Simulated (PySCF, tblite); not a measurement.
# C8H12AlN: geometry, infrared bands and NMR shifts

Aim: predict the infrared bands and NMR shifts of C8H12AlN (`C=C(C)c1ccc[n+]([AlH3-])c1`).

Programs: tblite 0.8.0 and PySCF 2.14.0, with density-fitted response routines of our own. Each step states its level of theory. These are calculated values for one molecule in the gas phase, unless marked as measured. Atoms are numbered from 0 throughout.

### 1 Starting geometry

22 atoms, charge 0, multiplicity 1; geometry from: force field or distance geometry start.

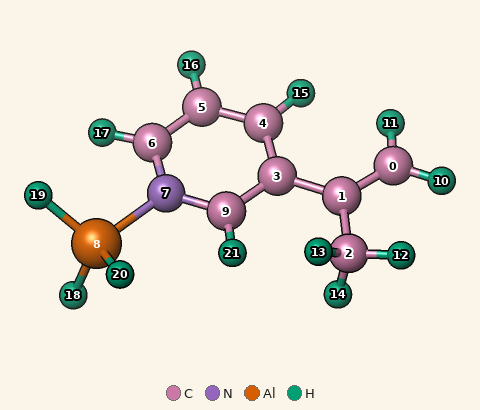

As it starts; carbon pink, nitrogen purple, aluminium orange, hydrogen teal, atoms numbered; sticks join atoms by distance.

### 2 Relaxing the molecule with GFN2-xTB

What the job is given:

```
{"job": {"kind": "relax", "xc": "GFN2-xTB", "basis": "xTB"}, "charge": 0, "multiplicity": 1}
C     -3.102900    -0.395600     0.329500
C     -1.990900    -0.024500    -0.275500
C     -2.068300     0.586700    -1.611200
C     -0.668800    -0.191600     0.311300
C     -0.439500    -0.757300     1.563800
C      0.824000    -0.889900     2.052400
C      1.899900    -0.465100     1.322700
N      1.672600     0.079400     0.122700
Al     3.184600     0.663400    -0.903300
C      0.435700     0.223100    -0.403200
H     -4.093100    -0.264800    -0.113400
H     -3.092800    -0.850500     1.314700
H     -3.171700     0.789900    -1.798000
H     -1.495600     1.539300    -1.686900
H     -1.724200    -0.182600    -2.322900
H     -1.258800    -1.102800     2.182800
H      0.993800    -1.332800     3.047700
H      2.932000    -0.545200     1.652500
H      3.832100    -0.523000    -1.738400
H      4.286500     1.132700     0.153000
H      2.678100     1.857200    -1.819900
H      0.356900     0.673300    -1.381200
```

Launch:

```console
$ OMP_NUM_THREADS=1 python probes_run.py task.json out
```

One launch serves the whole session: the jobs run in the order shown.

Standard output:

```text
step      E/eV     max force
  0    -740.84653    2.072
  1    -741.04591    1.556
  2    -741.15159    1.026
  3    -741.24355    0.750
  4    -741.27515    0.610
  5    -741.28995    0.261
  6    -741.29779    0.229
  7    -741.30457    0.234
  8    -741.30890    0.163
  9    -741.31195    0.149
 10    -741.31420    0.150
 11    -741.31684    0.147
 12    -741.32004    0.161
 13    -741.32316    0.116
 14    -741.32534    0.082
 15    -741.32663    0.067
 16    -741.32758    0.076
 17    -741.32859    0.089
 18    -741.32975    0.087
 19    -741.33088    0.103
 20    -741.33177    0.078
 21    -741.33233    0.038
 22    -741.33267    0.036
 23    -741.33295    0.038
 24    -741.33324    0.045
 25    -741.33359    0.048
 26    -741.33398    0.048
 27    -741.33437    0.044
 28    -741.33472    0.042
 29    -741.33509    0.061
 30    -741.33550    0.056
 31    -741.33596    0.049
 32    -741.33643    0.041
 33    -741.33686    0.053
 34    -741.33723    0.054
 35    -741.33753    0.033
 36    -741.33781    0.043
 37    -741.33811    0.047
 38    -741.33845    0.043
 39    -741.33877    0.036
 40    -741.33906    0.040
 41    -741.33932    0.048
 42    -741.33957    0.052
 43    -741.33977    0.041
 44    -741.33991    0.023
 45    -741.34003    0.022
 46    -741.34017    0.030
 47    -741.34033    0.037
 48    -741.34049    0.030
 49    -741.34061    0.031
 50    -741.34072    0.032
 51    -741.34084    0.034
 52    -741.34094    0.025
 53    -741.34103    0.018
 54    -741.34112    0.026
 55    -741.34120    0.033
 56    -741.34129    0.029
 57    -741.34136    0.021
 58    -741.34142    0.022
 59    -741.34148    0.022
 60    -741.34155    0.027
 61    -741.34164    0.024
 62    -741.34173    0.023
 63    -741.34185    0.029
 64    -741.34200    0.032
 65    -741.34217    0.033
 66    -741.34233    0.029
 67    -741.34247    0.024
 68    -741.34261    0.026
 69    -741.34279    0.033
 70    -741.34296    0.028
 71    -741.34307    0.018
 72    -741.34314    0.017
 73    -741.34320    0.019
 74    -741.34326    0.018
 75    -741.34333    0.018
 76    -741.34339    0.017
 77    -741.34344    0.025
 78    -741.34349    0.024
 79    -741.34354    0.022
 80    -741.34359    0.025
 81    -741.34365    0.020
 82    -741.34370    0.023
 83    -741.34374    0.020
 84    -741.34377    0.013
 85    -741.34380    0.013
 86    -741.34384    0.017
 87    -741.34387    0.016
 88    -741.34390    0.011
 89    -741.34392    0.010
 90    -741.34394    0.015
 91    -741.34397    0.017
 92    -741.34403    0.019
 93    -741.34409    0.023
 94    -741.34415    0.021
 95    -741.34422    0.021
 96    -741.34426    0.017
 97    -741.34430    0.011
 98    -741.34432    0.012
 99    -741.34435    0.011
100    -741.34438    0.012
101    -741.34441    0.014
102    -741.34443    0.015
103    -741.34446    0.019
104    -741.34450    0.024
105    -741.34456    0.026
106    -741.34462    0.023
107    -741.34470    0.025
108    -741.34478    0.022
109    -741.34486    0.018
110    -741.34492    0.018
111    -741.34497    0.019
112    -741.34501    0.017
113    -741.34505    0.014
114    -741.34509    0.013
115    -741.34514    0.015
116    -741.34520    0.022
117    -741.34530    0.030
118    -741.34548    0.038
119    -741.34576    0.042
120    -741.34613    0.045
121    -741.34652    0.047
122    -741.34678    0.064
123    -741.34726    0.066
124    -741.34770    0.055
125    -741.34893    0.067
126    -741.34961    0.086
127    -741.35207    0.201
128    -741.35291    0.150
129    -741.35547    0.183
130    -741.35704    0.159
131    -741.35836    0.064
132    -741.36003    0.083
133    -741.36161    0.076
134    -741.36272    0.088
135    -741.36359    0.073
136    -741.36438    0.058
137    -741.36540    0.057
138    -741.36603    0.059
139    -741.36662    0.055
140    -741.36694    0.034
141    -741.36722    0.030
142    -741.36754    0.031
143    -741.36788    0.042
144    -741.36816    0.036
145    -741.36840    0.036
146    -741.36861    0.030
147    -741.36881    0.022
148    -741.36895    0.020
149    -741.36902    0.016
150    -741.36907    0.013
151    -741.36911    0.013
152    -741.36917    0.018
153    -741.36923    0.020
154    -741.36929    0.017
155    -741.36935    0.016
156    -741.36942    0.017
157    -741.36950    0.021
158    -741.36960    0.030
159    -741.36974    0.035
160    -741.36991    0.032
161    -741.37009    0.025
162    -741.37025    0.023
163    -741.37037    0.024
164    -741.37048    0.021
165    -741.37058    0.018
166    -741.37067    0.020
167    -741.37077    0.024
168    -741.37087    0.021
169    -741.37095    0.016
170    -741.37102    0.029
171    -741.37107    0.018
172    -741.37113    0.019
173    -741.37118    0.018
174    -741.37124    0.016
175    -741.37129    0.018
176    -741.37134    0.016
177    -741.37137    0.015
178    -741.37141    0.013
179    -741.37144    0.015
180    -741.37148    0.014
181    -741.37151    0.013
182    -741.37156    0.014
183    -741.37161    0.017
184    -741.37167    0.018
185    -741.37174    0.016
186    -741.37180    0.015
187    -741.37186    0.017
188    -741.37192    0.019
189    -741.37200    0.023
190    -741.37212    0.023
191    -741.37229    0.029
192    -741.37250    0.031
193    -741.37276    0.031
194    -741.37303    0.043
195    -741.37333    0.048
196    -741.37363    0.055
197    -741.37399    0.063
198    -741.37446    0.063
199    -741.37502    0.056
200    -741.37562    0.049
201    -741.37619    0.068
202    -741.37678    0.069
203    -741.37713    0.113
204    -741.37826    0.063
205    -741.37950    0.061
206    -741.38123    0.076
207    -741.38203    0.096
208    -741.38279    0.072
209    -741.38359    0.051
210    -741.38402    0.056
211    -741.38454    0.059
212    -741.38519    0.062
213    -741.38583    0.038
214    -741.38622    0.036
215    -741.38644    0.029
216    -741.38669    0.023
217    -741.38693    0.022
218    -741.38712    0.027
219    -741.38725    0.017
220    -741.38732    0.015
221    -741.38737    0.016
222    -741.38741    0.015
223    -741.38746    0.014
224    -741.38751    0.013
225    -741.38757    0.013
226    -741.38762    0.016
227    -741.38767    0.015
228    -741.38770    0.011
229    -741.38772    0.008
```

Hardware: 1 thread of Arm Neoverse V2, shared host.

Step by step: (not every step is listed)

| step | energy from step 0 (eV) | largest force (eV/Å) |
| --- | --- | --- |
| 0 | 0.0000 | 2.0724 |
| 1 | -0.1994 | 1.5564 |
| 2 | -0.3051 | 1.0265 |
| 3 | -0.3970 | 0.7500 |
| 4 | -0.4286 | 0.6101 |
| 5 | -0.4434 | 0.2610 |
| 6 | -0.4513 | 0.2286 |
| 7 | -0.4580 | 0.2338 |
| 8 | -0.4624 | 0.1632 |
| 29 | -0.4886 | 0.0607 |
| 50 | -0.4942 | 0.0320 |
| 71 | -0.4965 | 0.0185 |
| 92 | -0.4975 | 0.0195 |
| 113 | -0.4985 | 0.0144 |
| 134 | -0.5162 | 0.0875 |
| 155 | -0.5228 | 0.0163 |
| 176 | -0.5248 | 0.0160 |
| 197 | -0.5275 | 0.0626 |
| 218 | -0.5406 | 0.0266 |
| 224 | -0.5410 | 0.0127 |
| 225 | -0.5410 | 0.0133 |
| 226 | -0.5411 | 0.0162 |
| 227 | -0.5411 | 0.0149 |
| 228 | -0.5412 | 0.0114 |
| 229 | -0.5412 | 0.0085 |

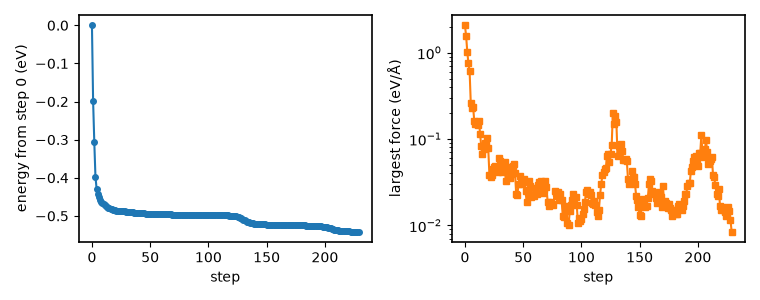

Energy and largest force along the relaxation.

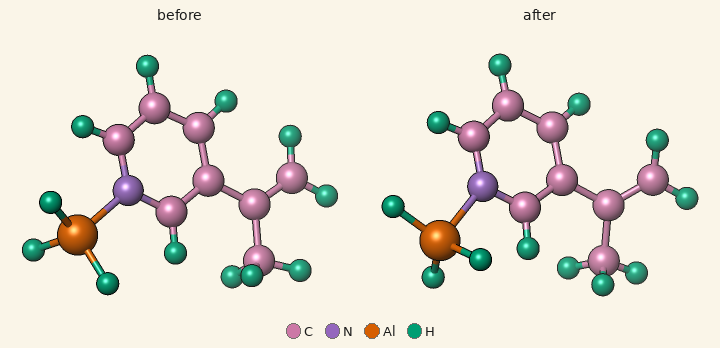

The geometry before (left) and after (right).

Distances of close pairs at the start and the end, largest changes first:

```
   bond  before (Å)  after (Å)  change (Å)
 N7–Al8       1.918      1.991      +0.073
 C2–H12       1.137      1.087      -0.051
  N7–C9       1.352      1.320      -0.031
  C1–C2       1.471      1.499      +0.028
Al8–H19       1.597      1.571      -0.026
 C2–H13       1.114      1.089      -0.025
 C5–H16       1.103      1.079      -0.024
  C4–C5       1.361      1.384      +0.023
```

The final coordinates are the input of the step that follows.

### 3 Harmonic vibrations with GFN2-xTB

What the job is given:

```
{"job": {"kind": "ir", "xc": "GFN2-xTB", "basis": "xTB"}, "charge": 0, "multiplicity": 1}
C     -3.037130     0.092857     0.454784
C     -1.935927    -0.004124    -0.285011
C     -1.972805     0.111276    -1.779511
C     -0.614691    -0.203619     0.328905
C     -0.447175    -0.910972     1.524364
C      0.817635    -1.072440     2.061914
C      1.901438    -0.529782     1.391765
N      1.746929     0.131497     0.256669
Al     3.103094     0.947426    -0.950967
C      0.543895     0.290535    -0.263772
H     -4.001581     0.244885     0.002184
H     -3.019065     0.059713     1.530304
H     -2.991384     0.003341    -2.141948
H     -1.602705     1.086754    -2.092611
H     -1.347551    -0.649878    -2.241718
H     -1.304069    -1.346991     2.015111
H      0.961988    -1.617958     2.981051
H      2.919005    -0.617436     1.744843
H      2.769716     0.112889    -2.251714
H      4.407421     0.612826    -0.142091
H      2.550500     2.426728    -0.952757
H      0.542052     0.851859    -1.190644
```

Standard output:

```text
mode    cm-1     km/mol
  1      43.4      2.74
  2      73.3      0.40
  3      77.5      2.89
  4     108.6      0.01
  5     145.0      0.09
  6     176.1      0.80
  7     224.1      0.18
  8     274.2      0.11
  9     334.6      0.85
 10     351.4      0.49
 11     377.8      1.02
 12     441.6     12.67
 13     454.9     27.20
 14     473.4      0.83
 15     524.4      0.61
 16     546.3      0.75
 17     623.5      0.46
 18     675.2      1.39
 19     704.2      6.67
 20     753.4    586.47
 21     770.1    287.22
 22     776.1    303.47
 23     788.2    368.97
 24     800.2     12.57
 25     888.3      0.57
 26     901.3     28.87
 27     909.9      0.14
 28     930.7      0.15
 29     948.9      0.25
 30    1000.8     22.24
 31    1018.5     10.83
 32    1038.3      2.25
 33    1101.2      4.06
 34    1132.7      3.39
 35    1140.5     20.86
 36    1181.1      4.87
 37    1248.9      3.06
 38    1304.4      9.41
 39    1317.2     13.97
 40    1395.5     12.55
 41    1397.4      9.74
 42    1415.9      3.74
 43    1449.6     13.06
 44    1476.1      8.56
 45    1479.9      5.60
 46    1561.4     28.14
 47    1579.0     22.54
 48    1612.3    432.56
 49    1631.0    153.03
 50    1664.9    328.84
 51    1683.1     13.03
 52    3011.7     12.16
 53    3029.5      5.34
 54    3033.8     14.44
 55    3055.0     22.41
 56    3075.5      1.34
 57    3092.8      6.60
 58    3106.6     13.65
 59    3114.5     11.45
 60    3138.9     29.56
```

The strongest bands and the atoms that carry them (share of the mass-weighted mode):

```
cm⁻¹  km/mol                         atoms
 753   586.5  H18 38 %, H20 37 %, H19 14 %
 770   287.2  H19 59 %, H20 19 %, H18 14 %
 776   303.5            H18 27 %, H20 21 %
 788   369.0   H20 14 %, H18 14 %, N7 13 %
1612   432.6            H18 68 %, H20 27 %
1631   153.0            H20 69 %, H18 28 %
1665   328.8                      H19 96 %
3139    29.6            H10 51 %, H11 39 %
```

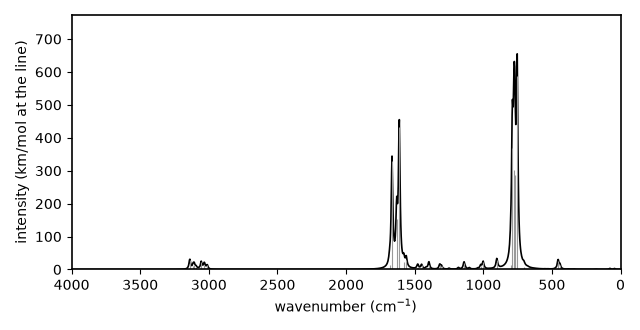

The infrared spectrum from these modes, unscaled. Lines are broadened to a width of 14 cm⁻¹ (Lorentzian).

### 4 Shielding tensors: PBE0/pcSseg-1

Same as in step 3 but for these lines:

```diff
@@ -1,2 +1,2 @@
-{"job": {"kind": "ir", "xc": "GFN2-xTB", "basis": "xTB"}, "charge": 0, "multiplicity": 1}
+{"job": {"kind": "nmr", "xc": "PBE0", "basis": "pcSseg-1"}, "charge": 0, "multiplicity": 1}
 C     -3.037130     0.092857     0.454784
```

Level: GIAO PBE0/pcSseg-1 NMR shielding, non-relativistic, gas phase.

Standard output:

```text
coarse grid: 18816 points
cycle   1  E = -608.5203796656  dE =  1.480e+00  |g| = 3.813e-01  |ddm| = 4.490e+00
cycle   2  E = -608.5268222325  dE = -6.443e-03  |g| = 3.787e-01  |ddm| = 8.501e-01
cycle   3  E = -608.5626143157  dE = -3.579e-02  |g| = 8.545e-02  |ddm| = 4.067e-01
cycle   4  E = -608.5642130030  dE = -1.599e-03  |g| = 4.406e-02  |ddm| = 1.367e-01
cycle   5  E = -608.5647161471  dE = -5.031e-04  |g| = 1.073e-02  |ddm| = 5.167e-02
cycle   6  E = -608.5647393932  dE = -2.325e-05  |g| = 4.064e-03  |ddm| = 1.146e-02
cycle   7  E = -608.5647433120  dE = -3.919e-06  |g| = 8.625e-04  |ddm| = 4.175e-03
final grid: 177016 points
cycle   8  E = -608.6226498835  dE = -6.022e-05  |g| = 8.062e-03  |ddm| = 5.899e-02
cycle   9  E = -608.6226491687  dE =  7.147e-07  |g| = 8.388e-03  |ddm| = 1.787e-02
cycle  10  E = -608.6226670045  dE = -1.784e-05  |g| = 1.176e-03  |ddm| = 8.938e-03
cycle  11  E = -608.6226673001  dE = -2.956e-07  |g| = 3.581e-04  |ddm| = 1.124e-03
cycle  12  E = -608.6226673282  dE = -2.811e-08  |g| = 1.129e-04  |ddm| = 4.264e-04
cycle  13  E = -608.6226673312  dE = -2.949e-09  |g| = 4.687e-05  |ddm| = 1.642e-04
cycle  14  E = -608.6226673317  dE = -5.716e-10  |g| = 1.006e-05  |ddm| = 5.239e-05
converged SCF energy = -608.6226673317

GIAO shielding tensors (ppm)
atom      isotropic    diamagn.    paramagn.     s11        s22        s33       span
  0 C       62.679     253.102    -190.423    -37.557     72.678    152.915    190.471
  1 C       37.392     258.701    -221.309    -80.637     37.109    155.704    236.341
  2 C      163.056     247.635     -84.579    147.307    157.194    184.668     37.361
  3 C       43.007     262.460    -219.453    -47.651      6.539    170.133    217.784
  4 C       43.358     252.803    -209.445    -64.045     18.324    175.795    239.840
  5 C       56.663     259.539    -202.876    -53.535     45.905    177.619    231.153
  6 C       36.250     248.664    -212.414    -66.557     19.438    155.870    222.427
  7 N      -16.130     332.883    -349.013   -186.669   -141.514    279.792    466.461
  8 Al     417.864     795.259    -377.395    391.125    416.717    445.751     54.626
  9 C       32.827     256.405    -223.578    -60.179      8.847    149.812    209.990
 10 H       25.949      29.593      -3.644     23.828     24.123     29.897      6.069
 11 H       25.852      33.271      -7.419     22.507     24.379     30.669      8.162
 12 H       29.358      28.512       0.846     24.811     28.440     34.824     10.013
 13 H       28.910      29.874      -0.964     24.484     27.768     34.479      9.995
 14 H       29.674      30.532      -0.858     25.886     29.031     34.107      8.221
 15 H       23.428      34.503     -11.076     19.759     22.267     28.257      8.497
 16 H       24.020      30.376      -6.356     20.927     24.097     27.035      6.107
 17 H       22.884      29.922      -7.039     18.341     23.192     27.118      8.777
 18 H       27.085      29.784      -2.699     23.579     26.982     30.693      7.115
 19 H       27.276      29.692      -2.416     23.394     26.837     31.597      8.204
 20 H       27.068      29.783      -2.715     23.753     26.749     30.703      6.949
 21 H       22.345      35.195     -12.850     15.890     20.060     31.085     15.196
```

Wall time 50 s (1 thread of Arm Neoverse V2, shared host); peak memory 1.1 GiB.

The references, computed at this level on geometries of the same kind, shield at (ppm): ¹H TMS 31.72, ¹³C TMS 186.9, ¹⁵N NH3 267.7, ²⁷Al AlH4- 490.0. Their shielding less the atom's gives the shift. The references are single molecules in the gas phase, so shifts against H2O, NH3, PH3, H3PO4 or CFCl3 are not on the usual liquid scales and can be off by tens of ppm. Shifts against hydride references such as AlH4− lie on their own scale. Atoms listed in one row are averaged.

```
        atoms                                         environment  σ (ppm)  δ (ppm)
           C9                 aromatic CH next to a ring nitrogen     32.8    154.1
           C6                 aromatic CH next to a ring nitrogen     36.3    150.7
           C1                     fully substituted alkene carbon     37.4    149.5
           C3                         substituted aromatic carbon     43.0    143.9
           C4                                         aromatic CH     43.4    143.6
           C5                                         aromatic CH     56.7    130.3
           C0                                terminal =CH2 carbon     62.7    124.2
           C2                               allylic methyl carbon    163.1     23.9
          H21  hydrogen on an aromatic CH next to a ring nitrogen    22.35     9.37
          H17  hydrogen on an aromatic CH next to a ring nitrogen    22.88     8.83
          H15                          hydrogen on an aromatic CH    23.43     8.29
          H16                          hydrogen on an aromatic CH    24.02     7.70
          H11                  hydrogen on a terminal =CH2 carbon    25.85     5.87
          H10                  hydrogen on a terminal =CH2 carbon    25.95     5.77
H18, H19, H20                hydrogen on an aluminium bonded to N    27.14     4.57
H12, H13, H14                hydrogen on an allylic methyl carbon    29.31     2.40
           N7                    donor nitrogen of a Lewis adduct    -16.1    283.9
          Al8                          aluminium bonded to N, 3 H    417.9     72.1
```

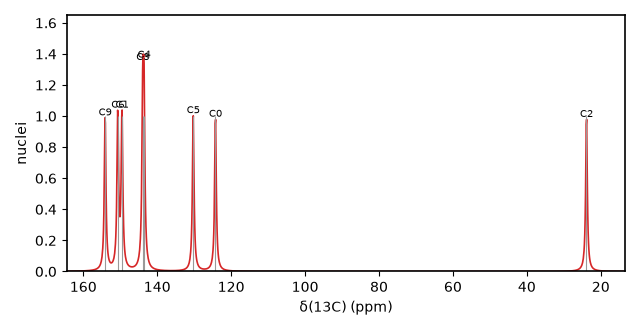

¹³C lines at the computed shifts, without couplings. Lines are broadened to a width of 0.52 ppm (Lorentzian).

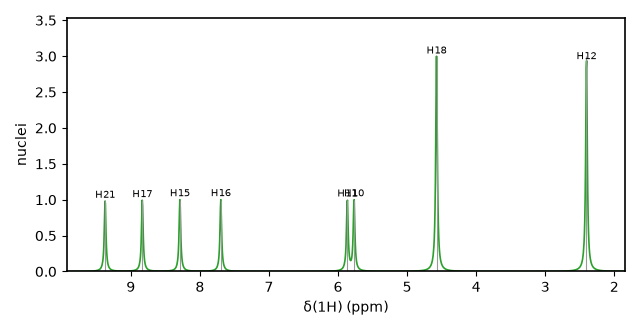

¹H lines at the computed shifts, without couplings. Lines are broadened to a width of 0.03 ppm (Lorentzian).

Charges from the same density, by scheme (e):

```csv
atoms,Mulliken,IAO,Hirshfeld,ESP fit
C0,-0.04,-0.32,-0.10,-0.56
C1,-0.36,0.02,0.01,0.26
C2,-0.15,-0.43,-0.11,-0.51
C3,-0.28,-0.01,0.01,-0.14
C4,0.07,-0.10,-0.01,0.01
C5,-0.18,-0.16,-0.04,-0.29
C6,0.29,0.00,0.06,0.14
N7,-0.70,-0.21,-0.06,-0.28
Al8,0.70,0.43,0.27,0.72
C9,0.41,0.01,0.06,0.24
```

Hirshfeld charges:

C0 -0.10; C1 0.01; C2 -0.11; C3 0.01; C4 -0.01; C5 -0.04; C6 0.06; N7 -0.06; Al8 0.27; C9 0.06; H10 0.05; H11 0.05; H12 0.05; H13 0.05; H14 0.05; H15 0.06; H16 0.07; H17 0.07; H18 -0.21; H19 -0.20; H20 -0.21; H21 0.06

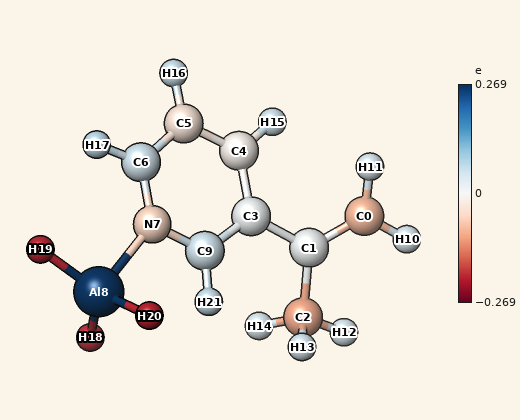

Hirshfeld charges, as colours on the atoms.

Mayer bond orders: C0–C1 1.97, C1–C2 1.08, C1–C3 1.01, C3–C4 1.38, C4–C5 1.44, C5–C6 1.40, C6–N7 1.34, N7–Al8 0.35, N7–C9 1.23, C9–C3 1.41.

Ring of atoms C3, C4, C5, C6, N7, C9: NICS(0) -7.2, NICS(1) -10.4, NICS(1)zz -25.9 ppm (means of both faces).

### 5 What came out

```
                                                              quantity                                                      value
                             strongest single infrared mode (GFN2-xTB)                                       753 cm⁻¹, 586 km/mol
                                          zero-point energy (GFN2-xTB)                                             103.8 kcal/mol
                                ¹³C shifts against TMS (PBE0/pcSseg-1)  154.1, 150.7, 149.5, 143.9, 143.6, 130.3, 124.2, 23.9 ppm
¹H shifts against TMS (PBE0/pcSseg-1, means over atoms taken as alike)         9.37, 8.83, 8.29, 7.70, 5.87, 5.77, 4.57, 2.40 ppm
                                ¹⁵N shifts against NH3 (PBE0/pcSseg-1)                                                  283.9 ppm
                             ²⁷Al shifts against AlH4- (PBE0/pcSseg-1)                                                   72.1 ppm
```

**Reading.** Over 229 steps the energy fell by 0.541 eV; of the close pairs, N7–Al8 changed most, 1.918 to 1.991 Å. No mode is imaginary among the 60: a minimum at this level. The strongest single mode, at 753 cm⁻¹, moves mainly H18 and H20. Unscaled tight-binding wavenumbers are off by several per cent, some by more. Its intensities can rank the bands wrongly. At PBE0/pcSseg-1: The widest tensor belongs to N7: span 466 ppm, with a paramagnetic part of -349 ppm. NICS(1)zz of -26 ppm above the planar ring from C3 marks a diatropic (aromatic) ring current.
